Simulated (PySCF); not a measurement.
**Run report: C$_{6}$H$_{10}$Si, NMR shielding calculation**

- system: C$_{6}$H$_{10}$Si
- method: GIAO PBE0/pcSseg-1 NMR shielding, non-relativistic, gas phase (PySCF 2.14.0)

The geometry comes from this level: PBE0-D3(BJ)/def2-SVP. Figures and captions count atoms from 1; the log counts them from 0 in places.

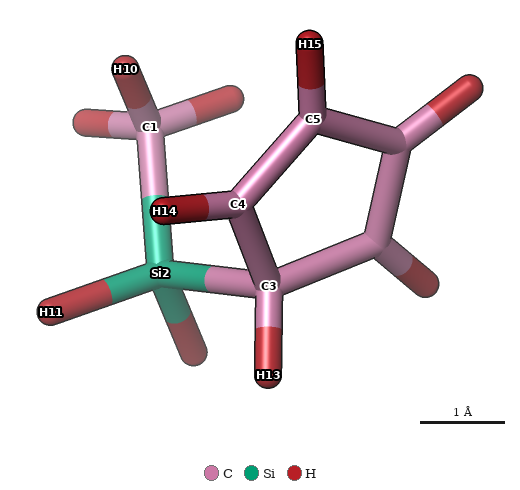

Figure 1. The structure as given in the input (stick view, seen at a tilt; atoms are numbered from 1 in the order of the input). Bond lengths as drawn: C–C 1.36 to 1.48 Å, C–H 1.09 to 1.10 Å, C–Si 1.87 to 1.92 Å and H–Si 1.50 Å.

Input file:
```
{"job": {"kind": "nmr", "xc": "PBE0", "basis": "pcSseg-1", "pop": false}, "charge": 0, "multiplicity": 1}
C     -1.924627     0.525110    -0.595625
Si    -1.185378    -1.109140    -0.058895
C      0.681767    -0.954436     0.373348
C      0.798885     0.099347     1.409704
C      1.368346     1.200794     0.849889
C      1.711091     0.908569    -0.528403
C      1.351999    -0.372164    -0.814098
H     -2.992973     0.399657    -0.829832
H     -1.413768     0.907562    -1.491246
H     -1.827982     1.275824     0.202027
H     -1.890222    -1.640065     1.151305
H     -1.317644    -2.134041    -1.143160
H      0.995715    -1.970556     0.666992
H      0.436477    -0.001049     2.433647
H      1.541002     2.156126     1.348117
H      2.179443     1.611826    -1.218882
H      1.480873    -0.891333    -1.764798
```

The first line tells a small driver script what to run in PySCF; the rest is the geometry in Å.

Machine: 1 CPU thread, shared host.

Command:
```bash
OMP_NUM_THREADS=1 python <driver script> task.json out
```

Log:
```
coarse grid: 14344 points
cycle   1  E = -523.5789555632  dE =  7.779e-01  |g| = 4.556e-01  |ddm| = 3.681e+00
cycle   2  E = -523.5576257626  dE =  2.133e-02  |g| = 5.412e-01  |ddm| = 9.484e-01
cycle   3  E = -523.6345604579  dE = -7.693e-02  |g| = 4.340e-02  |ddm| = 5.722e-01
cycle   4  E = -523.6347347172  dE = -1.743e-04  |g| = 3.592e-02  |ddm| = 7.953e-02
cycle   5  E = -523.6350667502  dE = -3.320e-04  |g| = 7.863e-03  |ddm| = 3.878e-02
cycle   6  E = -523.6350815734  dE = -1.482e-05  |g| = 1.711e-03  |ddm| = 8.514e-03
cycle   7  E = -523.6350823189  dE = -7.456e-07  |g| = 2.718e-04  |ddm| = 1.679e-03
final grid: 132896 points
cycle   8  E = -523.6771651713  dE = -2.718e-05  |g| = 7.650e-03  |ddm| = 3.314e-02
cycle   9  E = -523.6771581695  dE =  7.002e-06  |g| = 9.320e-03  |ddm| = 1.571e-02
cycle  10  E = -523.6771807745  dE = -2.261e-05  |g| = 4.439e-04  |ddm| = 8.866e-03
cycle  11  E = -523.6771808013  dE = -2.673e-08  |g| = 2.835e-04  |ddm| = 7.547e-04
cycle  12  E = -523.6771808224  dE = -2.115e-08  |g| = 6.131e-05  |ddm| = 3.176e-04
cycle  13  E = -523.6771808233  dE = -8.787e-10  |g| = 1.499e-05  |ddm| = 6.524e-05
```

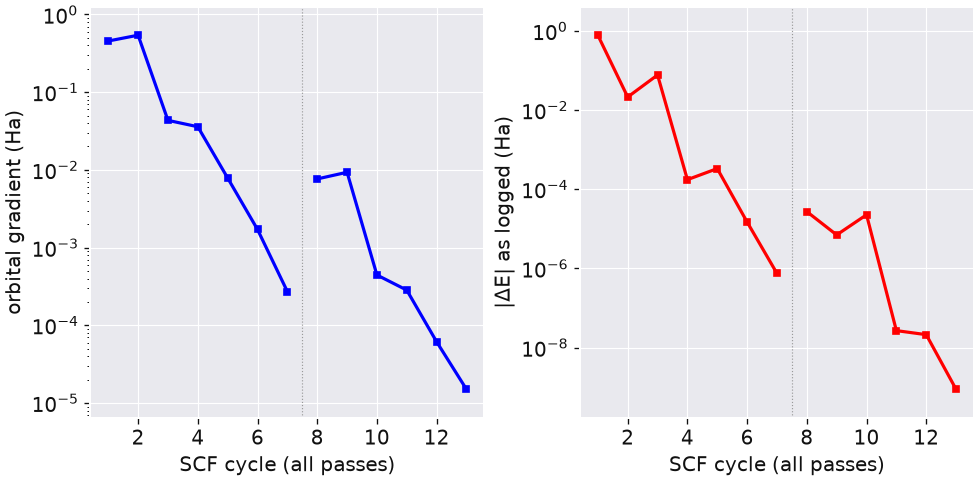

Figure 2. Convergence of the self-consistent field: orbital gradient and size of the energy change against the SCF cycle. The dotted line marks the change from a coarse to the final integration grid. The first 7 cycles use a coarse grid, the final grid takes over at cycle 8, and the field converges after 13 cycles in all.

```
converged SCF energy = -523.6771808233

GIAO shielding tensors (ppm)
atom      isotropic    diamagn.    paramagn.     s11        s22        s33       span
  0 C      199.078     253.598     -54.520    195.678    195.965    205.591      9.913
  1 Si     392.913     879.919    -487.006    351.977    404.154    422.606     70.629
  2 C      134.163     254.537    -120.374    112.498    139.824    150.166     37.668
  3 C       43.647     255.798    -212.151    -58.909     33.757    156.092    215.000
  4 C       46.047     253.260    -207.214    -53.397     42.158    149.379    202.776
  5 C       46.057     253.257    -207.201    -53.375     42.156    149.388    202.763
  6 C       43.644     255.807    -212.162    -58.943     33.767    156.108    215.051
  7 H       31.806      28.217       3.589     26.757     27.905     40.757     14.001
  8 H       31.655      31.161       0.494     25.580     31.833     37.552     11.972
  9 H       31.663      31.181       0.482     25.574     31.891     37.524     11.951
 10 H       26.925      29.300      -2.374     23.695     24.628     32.454      8.759
 11 H       26.922      29.297      -2.375     23.703     24.618     32.444      8.741
 12 H       27.438      30.190      -2.753     23.505     24.833     33.975     10.470
 13 H       24.628      32.039      -7.410     23.204     24.277     26.404      3.199
 14 H       24.398      30.745      -6.347     22.842     23.348     27.006      4.164
 15 H       24.400      30.748      -6.348     22.843     23.348     27.009      4.165
 16 H       24.629      32.044      -7.416     23.210     24.271     26.406      3.196
```

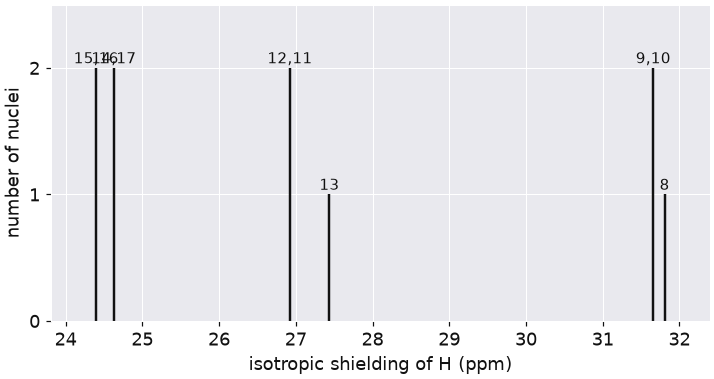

Figure 3. Isotropic shieldings of the hydrogen nuclei in this fixed geometry, labelled by atom number; shielding grows to the right, so chemical shift grows to the left. The least shielded is H15 (24.4 ppm), the most shielded H8 (31.8 ppm).

Summary:

| quantity | value |
| --- | --- |
| outcome | converged |
| total energy | −523.677181 hartree |
| HOMO | −6.41 eV |
| LUMO | −0.53 eV |
| dipole moment | 0.51 D |
| isotropic shielding, C | 43.6 to 199.1 ppm |
| isotropic shielding, Si | 392.9 ppm |
| isotropic shielding, H | 24.4 to 31.8 ppm |
| wall time | 20 s |
| peak memory | 0.84 GiB |

Hardware: one thread of Arm Neoverse V1. The machine was shared with other jobs.
